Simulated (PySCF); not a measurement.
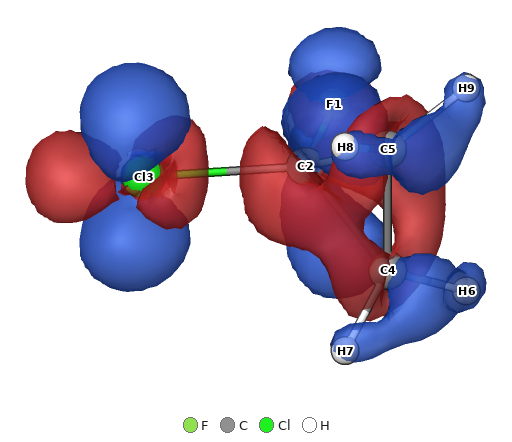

Figure. C₃H₄ClF, SMILES `FC1(Cl)CC1`. Dual descriptor f⁺ − f⁻ at ±0.03 e/Å³ (red positive, blue negative).

Computed with PySCF, PBE/def2-SVP, geometry: GFN2-xTB. No frequency check shows the geometry to be a minimum. GFN2-xTB bond lengths at metals and heavier atoms can be off by up to 0.1 Å and shapes distorted, which carries into these values.

Coordinates in Å:

```
F1       0.3437    1.5404   -0.0004
C2       0.2230    0.1889   -0.0000
Cl3     -1.4701   -0.2726    0.0001
C4       1.2299   -0.6061   -0.7552
C5       1.2303   -0.6052    0.7554
H6       2.0067   -0.0581   -1.2663
H7       0.8922   -1.4907   -1.2709
H8       0.8928   -1.4891    1.2723
H9       2.0074   -0.0566    1.2654
```

Question: Which atoms come out as electrophilic, and which as nucleophilic?

Answer: Electrophilic (positive): H7 and H8 (+0.07) and H6 and H9 (+0.05). Nucleophilic (negative): Cl3 (−0.12) and F1 (−0.07). f⁻ (Hirshfeld-condensed) is largest on Cl3 (0.36); the vertical ionisation energy is 9.80 eV. f⁺ (Hirshfeld-condensed) is largest on Cl3 (0.24); the vertical electron affinity is −2.79 eV (the stability of the anion's solution wasn't checked; negative, but this basis has no diffuse functions, so it doesn't show that the anion is unbound).

The PySCF run behind this (9 atoms in its input) needed 4.4 min of wall time on one thread of Arm Neoverse V1. The host was shared with other jobs, which can slow a run.
